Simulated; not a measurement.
## SiH₆O₂: molecular dynamics (part 1 of 5)

System: SiH₆O₂.
Method: RKS CAM-B3LYP/6-31G*.

It belongs to a series of runs on one base structure; here: dynamics from the highest image of the converged band. Figures and captions count atoms from 1; the log counts them from 0 in places.

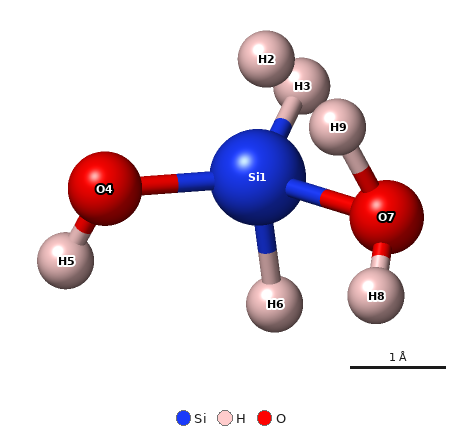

Figure 1. The input geometry (ball-and-stick view, seen at a tilt; atoms are numbered from 1 in the order of the input). Bond lengths as drawn: H–O 0.97 to 1.15 Å, H–Si 1.48 to 1.51 Å and O–Si 1.67 to 1.87 Å.

**Input file**
```yaml
crystal:
  periodic: [false, false, false]
  atoms:
    - { symbol: Si, position_ang: [0.229915, -0.107683, -0.117904] }
    - { symbol: H, position_ang: [0.643624, 0.3078, 1.511732] }
    - { symbol: H, position_ang: [1.4951, 0.496036, -0.591403] }
    - { symbol: O, position_ang: [-1.139067, 0.810419, 0.125809] }
    - { symbol: H, position_ang: [-1.749798, 0.722281, -0.619432] }
    - { symbol: H, position_ang: [-0.222388, -0.916771, -1.307249] }
    - { symbol: O, position_ang: [0.535604, -1.675852, 0.852592] }
    - { symbol: H, position_ang: [-0.219209, -2.284414, 0.93354] }
    - { symbol: H, position_ang: [0.60372, -0.805015, 1.607916] }
basis:
  gaussian: { orbitals: "6-31G*" }
hamiltonian:
  xc: cam_b3lyp
md:
  timestep: 0.5
  n_steps: 200
  ensemble: nve
  temperature: 100.0
  initial_velocities: maxwell_boltzmann
  seed: 10038
```

Run on 2 threads of AMD EPYC (Zen 3), 32 GiB of memory available, shared host.

Launch command:
```bash
dft run input.yaml --threads 2 --pin off --max-ram 3072MiB --backend cpu --events-out ev --progress --plain --runs-dir out
```

**What the program printed**
```
Engine: dft, x86_64-unknown-linux-gnu
Functional definition: CAM-B3LYP
  parameter alpha = 0.19
  parameter beta = 0.46
  parameter omega = 0.33/bohr
  parameter ac = 0.81
  exchange = (1 - alpha - beta)*b88_x + beta*b88_x_sr(omega) + alpha*exact_x + beta*exact_x_lr(omega)
  correlation = (1 - ac)*vwn5_c + ac*lyp_c
654 factors; integrals over basis functions are off by at most 5.8e-4 eV
255 factors; integrals over basis functions are off by at most 5.5e-7 eV
mean field evaluation 1: about -12060.6475 eV, gradient 5.8e1 eV
mean field evaluation 2: about -12056.7470 eV, gradient 7.6e1 eV
mean field evaluation 4: about -12066.2156 eV, gradient 6.5e-1 eV
mean field evaluation 8: about -12066.2298 eV, gradient 2.7e-2 eV
mean field -12066.22982186 eV, -443.4257671689 hartree, gradient 2.1e-5 eV, S^2 0.000000; 0 other end points of the search recorded, 0 dependent functions left out
the calculation of the forces begins
reference -12066.22992445 eV, -443.4257709393 hartree; 18, 18 occupied and 43, 43 virtual orbitals, 654 factors
md step     0: t =     0.00 fs  T =   100.0 K  F+E_penalty+E_count = -12066.22982186 eV  E_kin = 0.090482 eV  conserved = -12066.13933986 eV  (24 SCF iters)
these checks for a lower state are left out or cut short: starts, cluster_reference, orbital_swaps, neighbouring_geometries, increment
654 factors; integrals over basis functions are off by at most 5.8e-4 eV
255 factors; integrals over basis functions are off by at most 5.5e-7 eV
mean field evaluation 16: about -12066.2288 eV, gradient 3.4e-1 eV
mean field -12066.22919784 eV, -443.4257442368 hartree, gradient 1.5e-5 eV, S^2 0.000000; 0 other end points of the search recorded, 0 dependent functions left out
the calculation of the forces begins
reference -12066.22930049 eV, -443.4257480092 hartree; 18, 18 occupied and 43, 43 virtual orbitals, 654 factors
md step     1: t =     0.50 fs  T =    99.3 K  F+E_penalty+E_count = -12066.22919784 eV  E_kin = 0.089861 eV  conserved = -12066.13933685 eV  (23 SCF iters)
[... from here on the SCF iterations and repeated set-up lines of each step are left out, up to the last step ...]
md step     2: t =     1.00 fs  T =    97.3 K  F+E_penalty+E_count = -12066.22736423 eV  E_kin = 0.088036 eV  conserved = -12066.13932798 eV  (23 SCF iters)
md step     3: t =     1.50 fs  T =    94.1 K  F+E_penalty+E_count = -12066.22446194 eV  E_kin = 0.085147 eV  conserved = -12066.13931522 eV  (23 SCF iters)
md step     4: t =     2.00 fs  T =    90.0 K  F+E_penalty+E_count = -12066.22069343 eV  E_kin = 0.081392 eV  conserved = -12066.13930100 eV  (23 SCF iters)
md step     5: t =     2.50 fs  T =    85.1 K  F+E_penalty+E_count = -12066.21628445 eV  E_kin = 0.076997 eV  conserved = -12066.13928739 eV  (23 SCF iters)
md step     6: t =     3.00 fs  T =    79.8 K  F+E_penalty+E_count = -12066.21145180 eV  E_kin = 0.072176 eV  conserved = -12066.13927542 eV  (23 SCF iters)
md step     7: t =     3.50 fs  T =    74.2 K  F+E_penalty+E_count = -12066.20638671 eV  E_kin = 0.067122 eV  conserved = -12066.13926503 eV  (22 SCF iters)
md step     8: t =     4.00 fs  T =    68.5 K  F+E_penalty+E_count = -12066.20125553 eV  E_kin = 0.062000 eV  conserved = -12066.13925543 eV  (23 SCF iters)
md step     9: t =     4.50 fs  T =    63.0 K  F+E_penalty+E_count = -12066.19621170 eV  E_kin = 0.056966 eV  conserved = -12066.13924578 eV  (23 SCF iters)
md step    10: t =     5.00 fs  T =    57.7 K  F+E_penalty+E_count = -12066.19140864 eV  E_kin = 0.052173 eV  conserved = -12066.13923591 eV  (23 SCF iters)
md step    11: t =     5.50 fs  T =    52.8 K  F+E_penalty+E_count = -12066.18700287 eV  E_kin = 0.047776 eV  conserved = -12066.13922642 eV  (23 SCF iters)
md step    12: t =     6.00 fs  T =    48.5 K  F+E_penalty+E_count = -12066.18314354 eV  E_kin = 0.043925 eV  conserved = -12066.13921847 eV  (23 SCF iters)
md step    13: t =     6.50 fs  T =    45.0 K  F+E_penalty+E_count = -12066.17995307 eV  E_kin = 0.040739 eV  conserved = -12066.13921361 eV  (22 SCF iters)
md step    14: t =     7.00 fs  T =    42.3 K  F+E_penalty+E_count = -12066.17750801 eV  E_kin = 0.038296 eV  conserved = -12066.13921196 eV  (23 SCF iters)
md step    15: t =     7.50 fs  T =    40.5 K  F+E_penalty+E_count = -12066.17583550 eV  E_kin = 0.036623 eV  conserved = -12066.13921257 eV  (23 SCF iters)
md step    16: t =     8.00 fs  T =    39.5 K  F+E_penalty+E_count = -12066.17492815 eV  E_kin = 0.035715 eV  conserved = -12066.13921353 eV  (23 SCF iters)
md step    17: t =     8.50 fs  T =    39.3 K  F+E_penalty+E_count = -12066.17477297 eV  E_kin = 0.035560 eV  conserved = -12066.13921283 eV  (24 SCF iters)
md step    18: t =     9.00 fs  T =    40.0 K  F+E_penalty+E_count = -12066.17538211 eV  E_kin = 0.036173 eV  conserved = -12066.13920957 eV  (24 SCF iters)
md step    19: t =     9.50 fs  T =    41.6 K  F+E_penalty+E_count = -12066.17680961 eV  E_kin = 0.037606 eV  conserved = -12066.13920363 eV  (24 SCF iters)
md step    20: t =    10.00 fs  T =    44.2 K  F+E_penalty+E_count = -12066.17915030 eV  E_kin = 0.039954 eV  conserved = -12066.13919632 eV  (25 SCF iters)
md step    21: t =    10.50 fs  T =    47.9 K  F+E_penalty+E_count = -12066.18252081 eV  E_kin = 0.043332 eV  conserved = -12066.13918915 eV  (23 SCF iters)
md step    22: t =    11.00 fs  T =    52.9 K  F+E_penalty+E_count = -12066.18703624 eV  E_kin = 0.047853 eV  conserved = -12066.13918306 eV  (24 SCF iters)
md step    23: t =    11.50 fs  T =    59.3 K  F+E_penalty+E_count = -12066.19279658 eV  E_kin = 0.053619 eV  conserved = -12066.13917776 eV  (23 SCF iters)
md step    24: t =    12.00 fs  T =    67.1 K  F+E_penalty+E_count = -12066.19989360 eV  E_kin = 0.060723 eV  conserved = -12066.13917088 eV  (24 SCF iters)
md step    25: t =    12.50 fs  T =    76.6 K  F+E_penalty+E_count = -12066.20844442 eV  E_kin = 0.069285 eV  conserved = -12066.13915935 eV  (23 SCF iters)
md step    26: t =    13.00 fs  T =    87.9 K  F+E_penalty+E_count = -12066.21864254 eV  E_kin = 0.079503 eV  conserved = -12066.13913961 eV  (24 SCF iters)
md step    27: t =    13.50 fs  T =   101.4 K  F+E_penalty+E_count = -12066.23081559 eV  E_kin = 0.091707 eV  conserved = -12066.13910879 eV  (24 SCF iters)
md step    28: t =    14.00 fs  T =   117.6 K  F+E_penalty+E_count = -12066.24547247 eV  E_kin = 0.106406 eV  conserved = -12066.13906615 eV  (27 SCF iters)
md step    29: t =    14.50 fs  T =   137.4 K  F+E_penalty+E_count = -12066.26332366 eV  E_kin = 0.124311 eV  conserved = -12066.13901268 eV  (27 SCF iters)
md step    30: t =    15.00 fs  T =   161.7 K  F+E_penalty+E_count = -12066.28526845 eV  E_kin = 0.146316 eV  conserved = -12066.13895275 eV  (27 SCF iters)
md step    31: t =    15.50 fs  T =   191.7 K  F+E_penalty+E_count = -12066.31233928 eV  E_kin = 0.173445 eV  conserved = -12066.13889420 eV  (27 SCF iters)
md step    32: t =    16.00 fs  T =   228.5 K  F+E_penalty+E_count = -12066.34559872 eV  E_kin = 0.206750 eV  conserved = -12066.13884915 eV  (27 SCF iters)
md step    33: t =    16.50 fs  T =   273.1 K  F+E_penalty+E_count = -12066.38597894 eV  E_kin = 0.247145 eV  conserved = -12066.13883420 eV  (27 SCF iters)
md step    34: t =    17.00 fs  T =   326.2 K  F+E_penalty+E_count = -12066.43406471 eV  E_kin = 0.295197 eV  conserved = -12066.13886727 eV  (27 SCF iters)
md step    35: t =    17.50 fs  T =   387.8 K  F+E_penalty+E_count = -12066.48986903 eV  E_kin = 0.350911 eV  conserved = -12066.13895791 eV  (26 SCF iters)
md step    36: t =    18.00 fs  T =   457.2 K  F+E_penalty+E_count = -12066.55274774 eV  E_kin = 0.413659 eV  conserved = -12066.13908856 eV  (26 SCF iters)
md step    37: t =    18.50 fs  T =   533.3 K  F+E_penalty+E_count = -12066.62170342 eV  E_kin = 0.482505 eV  conserved = -12066.13919836 eV  (25 SCF iters)
md step    38: t =    19.00 fs  T =   615.6 K  F+E_penalty+E_count = -12066.69625391 eV  E_kin = 0.557052 eV  conserved = -12066.13920181 eV  (26 SCF iters)
md step    39: t =    19.50 fs  T =   705.6 K  F+E_penalty+E_count = -12066.77753330 eV  E_kin = 0.638467 eV  conserved = -12066.13906591 eV  (26 SCF iters)
md step    40: t =    20.00 fs  T =   806.3 K  F+E_penalty+E_count = -12066.86849496 eV  E_kin = 0.729593 eV  conserved = -12066.13890200 eV  (25 SCF iters)
md step    41: t =    20.50 fs  T =   920.7 K  F+E_penalty+E_count = -12066.97203394 eV  E_kin = 0.833102 eV  conserved = -12066.13893244 eV  (26 SCF iters)
md step    42: t =    21.00 fs  T =  1048.2 K  F+E_penalty+E_count = -12067.08772783 eV  E_kin = 0.948454 eV  conserved = -12066.13927350 eV  (26 SCF iters)
md step    43: t =    21.50 fs  T =  1183.1 K  F+E_penalty+E_count = -12067.21028419 eV  E_kin = 1.070510 eV  conserved = -12066.13977422 eV  (27 SCF iters)
md step    44: t =    22.00 fs  T =  1317.1 K  F+E_penalty+E_count = -12067.33185680 eV  E_kin = 1.191711 eV  conserved = -12066.14014597 eV  (27 SCF iters)
md step    45: t =    22.50 fs  T =  1443.6 K  F+E_penalty+E_count = -12067.44638498 eV  E_kin = 1.306164 eV  conserved = -12066.14022066 eV  (27 SCF iters)
md step    46: t =    23.00 fs  T =  1560.8 K  F+E_penalty+E_count = -12067.55226997 eV  E_kin = 1.412229 eV  conserved = -12066.14004093 eV  (26 SCF iters)
md step    47: t =    23.50 fs  T =  1671.2 K  F+E_penalty+E_count = -12067.65190593 eV  E_kin = 1.512134 eV  conserved = -12066.13977154 eV  (26 SCF iters)
md step    48: t =    24.00 fs  T =  1779.0 K  F+E_penalty+E_count = -12067.74923447 eV  E_kin = 1.609653 eV  conserved = -12066.13958111 eV  (25 SCF iters)
md step    49: t =    24.50 fs  T =  1887.1 K  F+E_penalty+E_count = -12067.84709826 eV  E_kin = 1.707518 eV  conserved = -12066.13958013 eV  (25 SCF iters)
md step    50: t =    25.00 fs  T =  1995.6 K  F+E_penalty+E_count = -12067.94545927 eV  E_kin = 1.805660 eV  conserved = -12066.13979929 eV  (25 SCF iters)
md step    51: t =    25.50 fs  T =  2100.7 K  F+E_penalty+E_count = -12068.04091969 eV  E_kin = 1.900745 eV  conserved = -12066.14017443 eV  (26 SCF iters)
md step    52: t =    26.00 fs  T =  2196.3 K  F+E_penalty+E_count = -12068.12779636 eV  E_kin = 1.987258 eV  conserved = -12066.14053804 eV  (25 SCF iters)
md step    53: t =    26.50 fs  T =  2276.8 K  F+E_penalty+E_count = -12068.20078884 eV  E_kin = 2.060126 eV  conserved = -12066.14066283 eV  (25 SCF iters)
md step    54: t =    27.00 fs  T =  2340.8 K  F+E_penalty+E_count = -12068.25841343 eV  E_kin = 2.118002 eV  conserved = -12066.14041140 eV  (25 SCF iters)
md step    55: t =    27.50 fs  T =  2392.6 K  F+E_penalty+E_count = -12068.30484303 eV  E_kin = 2.164906 eV  conserved = -12066.13993655 eV  (26 SCF iters)
md step    56: t =    28.00 fs  T =  2439.9 K  F+E_penalty+E_count = -12068.34735591 eV  E_kin = 2.207691 eV  conserved = -12066.13966528 eV  (25 SCF iters)
md step    57: t =    28.50 fs  T =  2486.9 K  F+E_penalty+E_count = -12068.39004371 eV  E_kin = 2.250161 eV  conserved = -12066.13988224 eV  (26 SCF iters)
md step    58: t =    29.00 fs  T =  2530.1 K  F+E_penalty+E_count = -12068.42971555 eV  E_kin = 2.289320 eV  conserved = -12066.14039567 eV  (26 SCF iters)
md step    59: t =    29.50 fs  T =  2561.7 K  F+E_penalty+E_count = -12068.45865444 eV  E_kin = 2.317890 eV  conserved = -12066.14076463 eV  (26 SCF iters)
md step    60: t =    30.00 fs  T =  2575.5 K  F+E_penalty+E_count = -12068.47109601 eV  E_kin = 2.330346 eV  conserved = -12066.14075040 eV  (24 SCF iters)
md step    61: t =    30.50 fs  T =  2571.3 K  F+E_penalty+E_count = -12068.46700746 eV  E_kin = 2.326573 eV  conserved = -12066.14043427 eV  (25 SCF iters)
md step    62: t =    31.00 fs  T =  2554.2 K  F+E_penalty+E_count = -12068.45112800 eV  E_kin = 2.311087 eV  conserved = -12066.14004072 eV  (26 SCF iters)
md step    63: t =    31.50 fs  T =  2530.7 K  F+E_penalty+E_count = -12068.42960377 eV  E_kin = 2.289840 eV  conserved = -12066.13976386 eV  (26 SCF iters)
md step    64: t =    32.00 fs  T =  2505.7 K  F+E_penalty+E_count = -12068.40689080 eV  E_kin = 2.267184 eV  conserved = -12066.13970722 eV  (26 SCF iters)
md step    65: t =    32.50 fs  T =  2480.3 K  F+E_penalty+E_count = -12068.38406987 eV  E_kin = 2.244203 eV  conserved = -12066.13986678 eV  (25 SCF iters)
md step    66: t =    33.00 fs  T =  2452.0 K  F+E_penalty+E_count = -12068.35879775 eV  E_kin = 2.218642 eV  conserved = -12066.14015557 eV  (26 SCF iters)
md step    67: t =    33.50 fs  T =  2416.4 K  F+E_penalty+E_count = -12068.32680313 eV  E_kin = 2.186414 eV  conserved = -12066.14038938 eV  (25 SCF iters)
md step    68: t =    34.00 fs  T =  2370.1 K  F+E_penalty+E_count = -12068.28485054 eV  E_kin = 2.144512 eV  conserved = -12066.14033832 eV  (25 SCF iters)
md step    69: t =    34.50 fs  T =  2314.6 K  F+E_penalty+E_count = -12068.23417883 eV  E_kin = 2.094279 eV  conserved = -12066.13989997 eV  (27 SCF iters)
md step    70: t =    35.00 fs  T =  2257.4 K  F+E_penalty+E_count = -12068.18184193 eV  E_kin = 2.042564 eV  conserved = -12066.13927763 eV  (26 SCF iters)
md step    71: t =    35.50 fs  T =  2208.7 K  F+E_penalty+E_count = -12068.13741925 eV  E_kin = 1.998507 eV  conserved = -12066.13891179 eV  (27 SCF iters)
md step    72: t =    36.00 fs  T =  2174.4 K  F+E_penalty+E_count = -12068.10650704 eV  E_kin = 1.967458 eV  conserved = -12066.13904875 eV  (27 SCF iters)
md step    73: t =    36.50 fs  T =  2152.6 K  F+E_penalty+E_count = -12068.08717624 eV  E_kin = 1.947718 eV  conserved = -12066.13945856 eV  (28 SCF iters)
md step    74: t =    37.00 fs  T =  2136.9 K  F+E_penalty+E_count = -12068.07325461 eV  E_kin = 1.933537 eV  conserved = -12066.13971786 eV  (28 SCF iters)
md step    75: t =    37.50 fs  T =  2123.0 K  F+E_penalty+E_count = -12068.06055861 eV  E_kin = 1.920923 eV  conserved = -12066.13963601 eV  (28 SCF iters)
md step    76: t =    38.00 fs  T =  2111.6 K  F+E_penalty+E_count = -12068.04997362 eV  E_kin = 1.910649 eV  conserved = -12066.13932426 eV  (28 SCF iters)
md step    77: t =    38.50 fs  T =  2107.6 K  F+E_penalty+E_count = -12068.04603167 eV  E_kin = 1.907026 eV  conserved = -12066.13900566 eV  (28 SCF iters)
md step    78: t =    39.00 fs  T =  2116.1 K  F+E_penalty+E_count = -12068.05353907 eV  E_kin = 1.914681 eV  conserved = -12066.13885805 eV  (25 SCF iters)
md step    79: t =    39.50 fs  T =  2139.4 K  F+E_penalty+E_count = -12068.07472052 eV  E_kin = 1.935757 eV  conserved = -12066.13896348 eV  (23 SCF iters)
md step    80: t =    40.00 fs  T =  2175.6 K  F+E_penalty+E_count = -12068.10784449 eV  E_kin = 1.968536 eV  conserved = -12066.13930866 eV  (24 SCF iters)
md step    81: t =    40.50 fs  T =  2218.8 K  F+E_penalty+E_count = -12068.14743449 eV  E_kin = 2.007648 eV  conserved = -12066.13978671 eV  (25 SCF iters)
md step    82: t =    41.00 fs  T =  2261.0 K  F+E_penalty+E_count = -12068.18604243 eV  E_kin = 2.045842 eV  conserved = -12066.14019994 eV  (24 SCF iters)
md step    83: t =    41.50 fs  T =  2295.6 K  F+E_penalty+E_count = -12068.21740764 eV  E_kin = 2.077088 eV  conserved = -12066.14031997 eV  (24 SCF iters)
md step    84: t =    42.00 fs  T =  2320.7 K  F+E_penalty+E_count = -12068.23988894 eV  E_kin = 2.099833 eV  conserved = -12066.14005549 eV  (26 SCF iters)
md step    85: t =    42.50 fs  T =  2340.7 K  F+E_penalty+E_count = -12068.25758489 eV  E_kin = 2.117956 eV  conserved = -12066.13962914 eV  (26 SCF iters)
md step    86: t =    43.00 fs  T =  2362.2 K  F+E_penalty+E_count = -12068.27679945 eV  E_kin = 2.137329 eV  conserved = -12066.13946996 eV  (26 SCF iters)
md step    87: t =    43.50 fs  T =  2387.2 K  F+E_penalty+E_count = -12068.29973961 eV  E_kin = 2.159965 eV  conserved = -12066.13977432 eV  (26 SCF iters)
md step    88: t =    44.00 fs  T =  2410.9 K  F+E_penalty+E_count = -12068.32170501 eV  E_kin = 2.181434 eV  conserved = -12066.14027066 eV  (26 SCF iters)
md step    89: t =    44.50 fs  T =  2425.3 K  F+E_penalty+E_count = -12068.33498355 eV  E_kin = 2.194443 eV  conserved = -12066.14054062 eV  (25 SCF iters)
md step    90: t =    45.00 fs  T =  2425.5 K  F+E_penalty+E_count = -12068.33504072 eV  E_kin = 2.194618 eV  conserved = -12066.14042285 eV  (25 SCF iters)
md step    91: t =    45.50 fs  T =  2412.8 K  F+E_penalty+E_count = -12068.32316996 eV  E_kin = 2.183118 eV  conserved = -12066.14005212 eV  (25 SCF iters)
md step    92: t =    46.00 fs  T =  2392.8 K  F+E_penalty+E_count = -12068.30473292 eV  E_kin = 2.165079 eV  conserved = -12066.13965424 eV  (25 SCF iters)
md step    93: t =    46.50 fs  T =  2372.1 K  F+E_penalty+E_count = -12068.28569846 eV  E_kin = 2.146292 eV  conserved = -12066.13940628 eV  (25 SCF iters)
md step    94: t =    47.00 fs  T =  2354.5 K  F+E_penalty+E_count = -12068.26979384 eV  E_kin = 2.130404 eV  conserved = -12066.13938998 eV  (26 SCF iters)
md step    95: t =    47.50 fs  T =  2340.3 K  F+E_penalty+E_count = -12068.25714133 eV  E_kin = 2.117548 eV  conserved = -12066.13959325 eV  (26 SCF iters)
md step    96: t =    48.00 fs  T =  2325.9 K  F+E_penalty+E_count = -12068.24446225 eV  E_kin = 2.104550 eV  conserved = -12066.13991194 eV  (25 SCF iters)
md step    97: t =    48.50 fs  T =  2306.2 K  F+E_penalty+E_count = -12068.22682115 eV  E_kin = 2.086670 eV  conserved = -12066.14015125 eV  (25 SCF iters)
md step    98: t =    49.00 fs  T =  2277.4 K  F+E_penalty+E_count = -12068.20071956 eV  E_kin = 2.060625 eV  conserved = -12066.14009499 eV  (24 SCF iters)
md step    99: t =    49.50 fs  T =  2240.9 K  F+E_penalty+E_count = -12068.16731063 eV  E_kin = 2.027629 eV  conserved = -12066.13968183 eV  (26 SCF iters)
md step   100: t =    50.00 fs  T =  2203.6 K  F+E_penalty+E_count = -12068.13305401 eV  E_kin = 1.993887 eV  conserved = -12066.13916710 eV  (24 SCF iters)
md step   101: t =    50.50 fs  T =  2173.6 K  F+E_penalty+E_count = -12068.10570313 eV  E_kin = 1.966721 eV  conserved = -12066.13898178 eV  (23 SCF iters)
md step   102: t =    51.00 fs  T =  2153.7 K  F+E_penalty+E_count = -12068.08799543 eV  E_kin = 1.948712 eV  conserved = -12066.13928373 eV  (24 SCF iters)
md step   103: t =    51.50 fs  T =  2139.3 K  F+E_penalty+E_count = -12068.07540619 eV  E_kin = 1.935642 eV  conserved = -12066.13976392 eV  (24 SCF iters)
md step   104: t =    52.00 fs  T =  2122.6 K  F+E_penalty+E_count = -12068.06058140 eV  E_kin = 1.920575 eV  conserved = -12066.14000645 eV  (24 SCF iters)
md step   105: t =    52.50 fs  T =  2099.5 K  F+E_penalty+E_count = -12068.03952418 eV  E_kin = 1.899650 eV  conserved = -12066.13987380 eV  (25 SCF iters)
md step   106: t =    53.00 fs  T =  2071.6 K  F+E_penalty+E_count = -12068.01392488 eV  E_kin = 1.874416 eV  conserved = -12066.13950884 eV  (24 SCF iters)
md step   107: t =    53.50 fs  T =  2044.7 K  F+E_penalty+E_count = -12067.98920891 eV  E_kin = 1.850070 eV  conserved = -12066.13913888 eV  (24 SCF iters)
md step   108: t =    54.00 fs  T =  2024.9 K  F+E_penalty+E_count = -12067.97106093 eV  E_kin = 1.832127 eV  conserved = -12066.13893373 eV  (23 SCF iters)
md step   109: t =    54.50 fs  T =  2015.5 K  F+E_penalty+E_count = -12067.96267675 eV  E_kin = 1.823709 eV  conserved = -12066.13896736 eV  (25 SCF iters)
md step   110: t =    55.00 fs  T =  2016.2 K  F+E_penalty+E_count = -12067.96352662 eV  E_kin = 1.824308 eV  conserved = -12066.13921904 eV  (25 SCF iters)
```

Timing: the CAM-B3LYP/6-31G* dynamics run behind this (9 atoms in its input) took 4.2 min of wall time on 2 threads of AMD EPYC 7R43 (Zen 3). The machine was shared with other jobs. The program was a development build.
